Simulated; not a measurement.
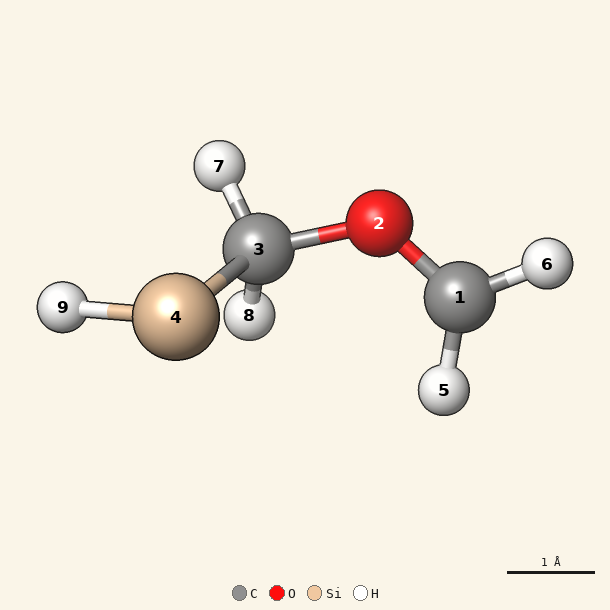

Orthographic view with a scale bar. The species has charge +1 and is a spin singlet. The geometry was computed by an optimisation with PBE-D4/def2-SVP. No frequency run is at hand to confirm it as a minimum.

Reconstruct the coordinates (Å) as seen: x to the right, y up, z towards the viewer, origin at the mean of the atomic positions.

```xyz
9
C2H5OSi
C    1.72  -0.19   0.01
O    0.79   0.66  -0.01
C   -0.60   0.37  -0.24
Si  -1.55  -0.41   1.31
H    1.53  -1.26  -0.23
H    2.73   0.20   0.25
H   -1.05   1.33  -0.57
H   -0.71  -0.39  -1.05
H   -2.86  -0.30   0.51
```

Cost: the run behind this (9 atoms in its input) took 35 s of wall time on 2 threads of Arm Neoverse V2. The host was shared, and the program was a development build.
